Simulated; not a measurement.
The electronic bands computed for InSb wire along [110], 24 atoms a period, H-terminated.

Computed with an electronic-structure code: DFT PBE, plane waves, PAW; bands of a perfect wire; PAW set soft_1. Settings: cutoff 420 eV, 1×1×17 k-mesh, Fermi-Dirac occupations, smearing width 0.05 eV, PAW set soft 1. The program's warnings: k point list ram cut and xc potential rough in thin density. Spin-orbit coupling is left out.

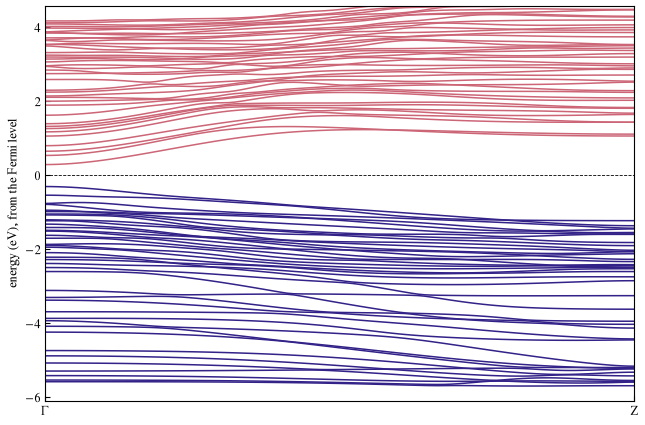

Electronic bands along the path; lines of filled and empty bands in two colours.

What does this show?

On this path the gap is direct, 0.59 eV, with the valence top at Γ and the conduction bottom at Γ. The 352 valence electrons fill 176 bands exactly, which allows a gap.

Cost of the run (SCF, bands and DOS, PBE, In3Sb3H4, 40 atoms, k-mesh 1×1×17, cutoff 420 eV): 20 min of wall time on 4 threads of Intel Xeon Platinum 8375C at 2.90GHz (Ice Lake), shared host.

[Hosts, paths, dates, database ids (printed as entryN), source tags and the programs' standing remarks are cut or masked in the printed files.]
